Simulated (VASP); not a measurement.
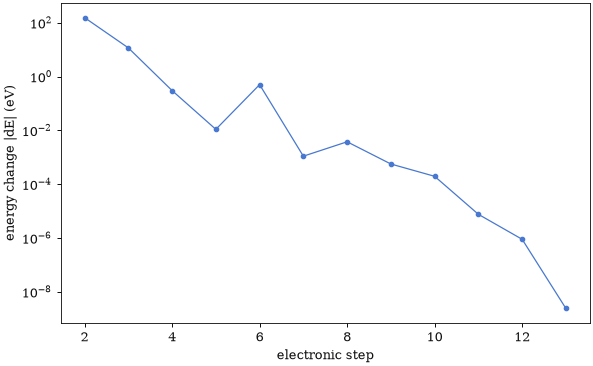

The plot shows the electronic steps of a calculation: energy change |dE|.

PbS (2 atoms in the cell), run with VASP.

INCAR
```
ENCUT = 520.000000
SIGMA = 0.020000
EDIFF = 1.00e-07
GGA = PE
PREC = Accurate
IBRION = -1
ISIF = 2
ISMEAR = -1
NBANDS = 17
NSW = 0
LASPH = .TRUE.
LCHARG = .FALSE.
LWAVE = .FALSE.
LREAL = .FALSE.
NELMIN = 4
NELM = 90
```

KPOINTS
```
KPOINTS created by Atomic Simulation Environment
0
Gamma
8 8 8
0 0 0
```

POSCAR
```
Pb S
 1.0000000000000000
     0.0000000000000000    2.9872326911000000    2.9872326911000000
     2.9722965276000002    0.0000000000000000    2.9872326911000000
     2.9722965276000002    2.9872326911000000    0.0000000000000000
 Pb  S
   1   1
Cartesian
  0.0000000000000000  0.0000000000000000  0.0000000000000000
  2.9722965275999997  2.9872326911000004  2.9872326911000009
```

> How did this run end?

The run converged; it took 13 steps. The energy change falls unevenly and jumps up by a factor of two or more twice on the way down, most sharply at step 6 (by a factor of about 50). The jump at step 6 comes where the charge density, held fixed for the first 5 steps, starts to be updated.

> What is the energy change at the start and at the end?

It starts near 200 and ends near 2 × 10⁻⁹ eV.

Time and hardware: the VASP run behind this (2 atoms in its input) took 33 s of wall time on one MPI rank of Intel Xeon Platinum 8488C. Command: `mpirun -np 1 vasp_std`. The host was shared, so the time is rough.
